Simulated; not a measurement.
**Single-point calculation, with input and output: SbPt**

System: SbPt (P6₃/mmc, 4 atoms in the cell).
Method: DFT PBEsol, scalar-relativistic, plane waves, PAW, no spin polarisation.

The structure was built on a prototype by a generator; it need not be a known phase. It belongs to a series of runs on one base structure; here: stacking AA, relaxed, on a denser mesh. Figures and captions count atoms from 1; the log counts them from 0 in places.

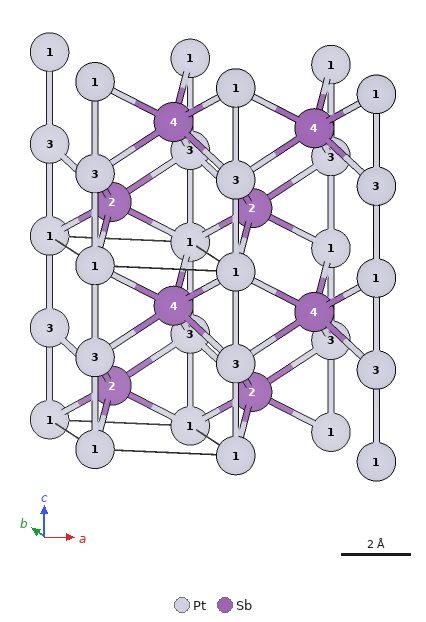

*The structure (ball-and-stick view of the cell of the calculation, repeated 2 × 1 × 2, seen slightly off an axis; atoms are numbered from 1 in the order of the input).*

### The input
```yaml
crystal:
  lattice:
    - [4.1699313087, 0.0, 0.0]
    - [-2.0849656543, 3.6112664453, 0.0]
    - [0.0, 0.0, 5.4670509645]
  atoms:
    - { symbol: Pt, position: [0.0, 0.0, 0.0] }
    - { symbol: Sb, position: [0.3333333333, 0.6666666667, 0.25] }
    - { symbol: Pt, position: [0.0, 0.0, 0.5] }
    - { symbol: Sb, position: [0.6666666667, 0.3333333333, 0.75] }
basis:
  ecutwfc: 420
kpoints:
  mp_grid: { grid: [21, 21, 12] }
hamiltonian:
  xc: pbesol
scf:
  occupations: { method: gaussian, width: 0.1 }
output:
  forces: true
  stress: true
  eigenvalues: true
```

Run as:
```bash
dft run input.yaml --threads 1 --pin off --max-ram 2560MiB --backend cpu --events-out ev --progress --plain --runs-dir out
```

### Log
```
Engine: dft, aarch64-unknown-linux-gnu
Pseudopotentials: kind: paw
Pseudopotential: Pt, paw, valence charge 18, recommended cutoff 420 eV (normal), Pt.paw
Pseudopotential: Sb, paw, valence charge 15, recommended cutoff 420 eV (normal), Sb.paw
Functional definition: PBEsol
  exchange = pbesol_x
  correlation = pbesol_c
Crystal: 4 atoms, lattice volume = 82.327 Å³
Basis set: ecut = 420 eV, 1585 PW (Γ), exchange–correlation on 60×60×80 points (8 copies of the dense FFT grid, shifted against one another)
Bands: 40, of which v1, the nominal top of the filled ones, is band 33 counted from 1 (32 counted from 0)
Symmetry: 24 space group operations
Space group: P63/mmc (ITA 194), of the structure as read, at distance tolerance 4.4e-5 Å
k-points: 336 of 5292
Non-local potential: Pt, projectors of the file, l = 0: 3, l = 1: 2, l = 2: 2, l = 3: 1
Non-local potential: Sb, projectors of the file, l = 0: 2, l = 1: 2, l = 2: 2, l = 3: 2
PAW form: soft (Blöchl's): semilocal exchange-correlation on the pseudo side does not see the compensation charge
PAW frozen core: Pt, regenerated for the run's functional, and the local potential with it (the file was generated under x = pbe(κ = 0.804, μ = 0.2195149727645171), c = pbe(β = 0.06672455060314922))
PAW frozen core: Sb, regenerated for the run's functional, and the local potential with it (the file was generated under x = pbe(κ = 0.804, μ = 0.2195149727645171), c = pbe(β = 0.06672455060314922))
PAW one-centre angular grid: Pt, 590 points (default); XC on 64 Gauss nodes
PAW one-centre angular grid: Sb, 590 points (default); XC on 64 Gauss nodes
Initial density: superposition of atomic densities (neutral atoms: chi_scale 0, normalization atom), corrected by the library's trained network
Initial wavefunctions: pseudopotential atomic-orbital guess
Functional: x = pbesol(κ = 0.804, μ = 0.12345679012345678), c = pbesol(β = 0.046)
SCF iter   1: F=—  HF=-37585.463579 eV  |F-HF|=—  |Δ(HF+E_count)|=         —  Δρ=5.38e-3  dr2=1.85e-2  ethr=1.77e-3  ⟨swp⟩=6.3  Hψ=52566  notcnv=0  defer=27
preconditioner: auto → LDOS  [metal: Δε(μ)=0.003 eV  Ē_g=8.598 eV  σ=0.100 eV  W_gap=0.02  n_scr=22 (ndim 8)  ℏωp=22.4 eV  f_vac=0.016  D(μ)=1.84/eV (n_scr^D=8)  β→1.0]
SCF iter   2: F=—  HF=-37585.462056 eV  |F-HF|=—  |Δ(HF+E_count)|=   1.52e-3  Δρ=2.91e-3  dr2=6.81e-3  ethr=2.81e-5  ⟨swp⟩=2.3  Hψ=26167  notcnv=0  defer=61
SCF iter   3: F=—  HF=-37585.459732 eV  |F-HF|=—  |Δ(HF+E_count)|=   2.32e-3  Δρ=3.53e-4  dr2=5.87e-5  ethr=1.03e-5  ⟨swp⟩=2.0  Hψ=23032  notcnv=0  defer=61
SCF iter   4: F=—  HF=-37585.459724 eV  |F-HF|=—  |Δ(HF+E_count)|=   8.74e-6  Δρ=4.03e-5  dr2=5.93e-7  ethr=8.90e-8  ⟨swp⟩=2.0  Hψ=23160  notcnv=0  defer=61
iter 5 did not close the SCF: its close was put off for the readings that it lacked (scf_convergence_deferred on its scf_iter line)
SCF iter   5: F=-37585.459724 eV  HF=-37585.459724 eV  |F-HF|=7.17e-9  |Δ(HF+E_count)|=   1.40e-7  Δρ=7.08e-6  dr2=2.25e-8  ethr=8.98e-10  ⟨swp⟩=2.0  Hψ=23264  notcnv=0  defer=61
SCF iter   6: F=-37585.459724 eV  HF=-37585.459724 eV  |F-HF|=4.00e-10  |Δ(HF+E_count)|=  8.29e-10  Δρ=1.41e-6  dr2=7.87e-10  ethr=3.41e-11  ⟨swp⟩=6.1  Hψ=58878  notcnv=0
SCF 1 converged in 6 iterations: F = -37585.459724 eV  dr2 = 7.87e-10
  greatest PAW one-centre occupation: 1.000 electrons in one spin orbital (limit 2), on the Pt atom at site 2 (counted from 0), in its partial waves of l = 0
```

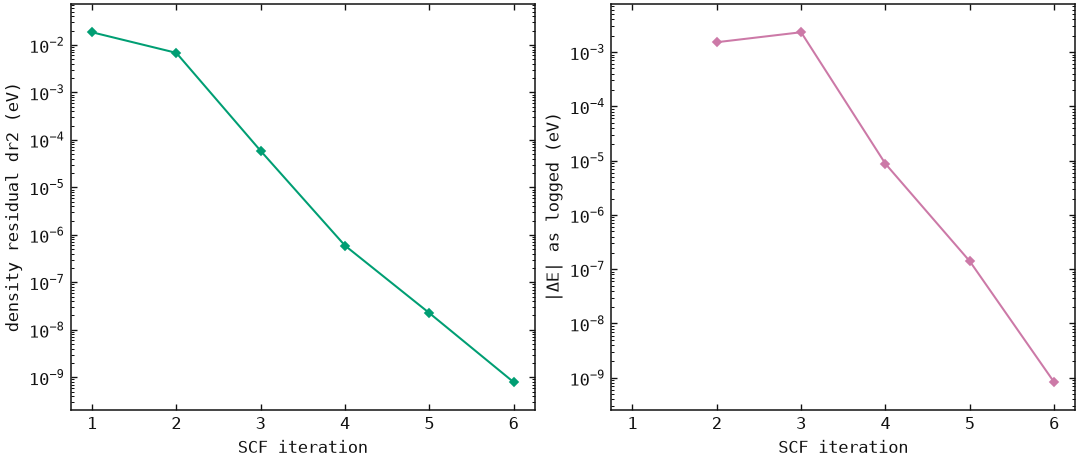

*Convergence of the self-consistent field: density residual dr2 and size of the energy change against the SCF iteration.*

The residual falls at every step.

```
SCF converged after 6 iterations
Free energy (F): -37585.459724 eV
Harris-Foulkes:  -37585.459724 eV  (|F-HF|=4.00e-10)
Internal energy: -37585.450298 eV  (E = F + TS)
E sigma→0 (E₀):  -37585.455011 eV
Entropy (-TS):   -0.009426 eV (-2.356 meV/atom)
Fermi energy:    16.248692 eV
--- Per-component energies (eV) ---
  E_band       = -687.340287
  E_kinetic    = 1697.302005
  E_local      = -6756.605091  (includes V_loc(G=0)·N_el)
  E_nonlocal   = 1137.326011
  E_hartree    = 2806.947031
  E_xc         = -798.177986
  E_vxc        = -801.527422  (∫ρ·V_xc dr)
  E_paw        = -27636.321120  (= ΣΔE_a)
  E_vpaw       = -1577.729807  (= ΣTr[D̂ρ^β])
  E_aug_tail   = 0.000367  (compensation charges beyond the density's cutoff)
  E_ewald      = -8037.159192
  E_core_change = 1.237676  (= ΣΔE_core)
  E_smearing   = -0.009426  (= −TS)
  E_closure    = 0.000000  (closes the sum)
  Σ components = -37585.459724   (vs F -37585.459724, Δ=0.00e0)
--- Forces (eV/Å), atoms counted from 1 ---
  atom   1  Pt    -0.00000000    -0.00000000     0.00000000
  atom   2  Sb    -0.00000000     0.00000000     0.00000000
  atom   3  Pt    -0.00000000     0.00000000     0.00000000
  atom   4  Sb     0.00000000    -0.00000000     0.00000000
  max |Σ_I F_I| component: 4.63e-18 eV/Å
--- Stress (GPa, compression-positive) ---
        0.080887      -0.000000       0.000000
       -0.000000       0.080887       0.000000
        0.000000       0.000000       0.172586
  P = ⅓ Tr σ = 0.1115 GPa (1.115 kbar)
--- Band table (eV; the first three rows and the last of 336) ---
  k-point 0: bands = ["-82.5298", "-82.5158", "-36.9578", "-36.7218", "-36.7218", "-36.6929", "-36.6929", "-36.6599", "-13.1628", "-13.1628", "-13.1519", "-13.1519", "-13.1461", "-13.1461", "-13.1391", "-13.1336", "-13.1265", "-13.1265", "3.4374", "7.3334", "9.3761", "10.3170", "10.3170", "10.3627", "11.8398", "11.8398", "12.7358", "12.7358", "14.1803", "14.1803", "16.1415", "16.1415", "17.0779", "18.5804", "18.5971", "19.7666", "19.7666", "19.7711", "21.5658", "21.5658"]
  k-point 1: bands = ["-82.5295", "-82.5160", "-36.9528", "-36.7213", "-36.7213", "-36.6934", "-36.6934", "-36.6651", "-13.1625", "-13.1625", "-13.1520", "-13.1520", "-13.1459", "-13.1459", "-13.1390", "-13.1337", "-13.1270", "-13.1270", "3.4742", "7.1228", "9.6122", "10.3470", "10.3470", "10.4165", "11.8646", "11.8646", "12.6779", "12.6779", "14.0697", "14.0697", "16.2901", "16.2901", "16.8312", "18.2594", "18.7835", "19.7384", "19.7384", "20.0405", "21.5923", "21.5923"]
  k-point 2: bands = ["-82.5288", "-82.5167", "-36.9382", "-36.7199", "-36.7199", "-36.6948", "-36.6948", "-36.6802", "-13.1615", "-13.1615", "-13.1522", "-13.1522", "-13.1454", "-13.1454", "-13.1387", "-13.1339", "-13.1283", "-13.1283", "3.5840", "6.6628", "10.1416", "10.4363", "10.4363", "10.5748", "11.9383", "11.9383", "12.5118", "12.5118", "13.8137", "13.8137", "16.2999", "16.6558", "16.6558", "17.6093", "19.2098", "19.6512", "19.6512", "20.4924", "21.6690", "21.6690"]
  k-point 335: bands = ["-82.5227", "-82.5227", "-36.8099", "-36.8099", "-36.7090", "-36.7090", "-36.7085", "-36.7085", "-13.1517", "-13.1517", "-13.1473", "-13.1473", "-13.1457", "-13.1457", "-13.1440", "-13.1440", "-13.1253", "-13.1253", "6.1219", "6.1219", "10.3546", "10.3546", "10.4322", "10.4322", "11.7140", "11.7140", "12.6101", "12.6101", "12.8434", "12.8434", "14.1001", "14.1001", "14.5101", "14.5101", "20.4829", "20.4829", "21.8398", "21.8398", "22.5253", "22.5253"]
```

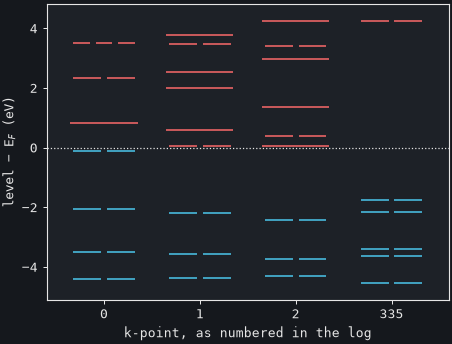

*Kohn–Sham levels near the Fermi level (dotted) at the few k-points that the log prints; levels within 0.02 eV of each other stand side by side.*

The system is metallic on the full mesh.

### Results in brief

```tsv
quantity	value
outcome	converged
space group (tolerance 0.01 Å)	P6₃/mmc (194)
electrons treated	66
free energy	−37585.4597 eV
Fermi energy	16.249 eV
gap on the k-point mesh	none (metallic)
pressure	0.11 GPa
largest force (length of the vector)	under 0.001 eV/Å
hardware	1 thread of Arm Neoverse V1, 24 GiB of memory available, shared host
wall time	55 s
peak memory	0.9 GiB
```

Spin–orbit coupling is left out, which matters for Pt.
